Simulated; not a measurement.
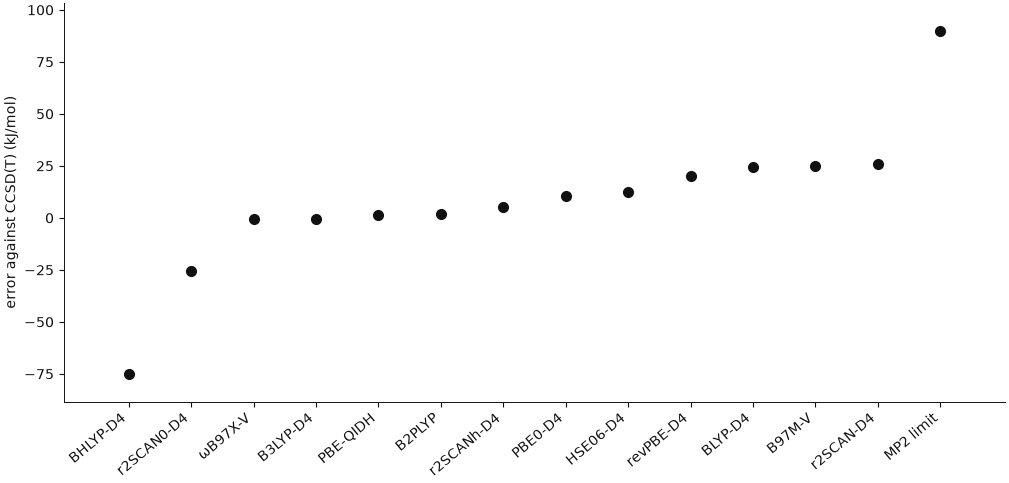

Error in the electronic atomisation energy (method less reference, so positive means overbinding) of BOCl, SMILES O=BCl: functionals in def2-TZVPP against frozen-core CCSD(T) at the limit (scheme: direct), which gives 1319.6 kJ/mol, at a PBE0-D4/def2-TZVP geometry (a minimum by its frequencies), no zero-point or spin-orbit term. The reference leaves out core correlation, a term that grows with the number of heavy atoms. PBE-QIDH and B2PLYP hold a correlation term that converges slowly with the basis, so part of the distance to the limit is basis error. No dispersion term is added to PBE-QIDH and B2PLYP. Limit means the basis limit.

**What range do the values span?**

From −75.1 kJ/mol (BHLYP-D4) to 89.9 kJ/mol (MP2 limit).

**Give the values.**

```tsv
level	kJ/mol
BHLYP-D4	−75.1
r2SCAN0-D4	−25.3
ωB97X-V	−0.6
B3LYP-D4	−0.6
PBE-QIDH	1.4
B2PLYP	2.1
r2SCANh-D4	5.0
PBE0-D4	10.7
HSE06-D4	12.5
revPBE-D4	20.1
BLYP-D4	24.3
B97M-V	25.0
r2SCAN-D4	25.9
MP2 limit	89.9
```

Run times: 19 of the runs behind this (inputs of 3 atoms) took 0.3 to 11 s of wall time each (median 0.75 s), on 2 threads of AMD EPYC 7R13. Of these: revPBE-D4/def2-TZVPP single point, 0.45 s; PBE0-D4/def2-TZVP vibrational analysis, 11 s. This isn't a like-for-like benchmark. The hosts were shared with other jobs. The program was a development build.
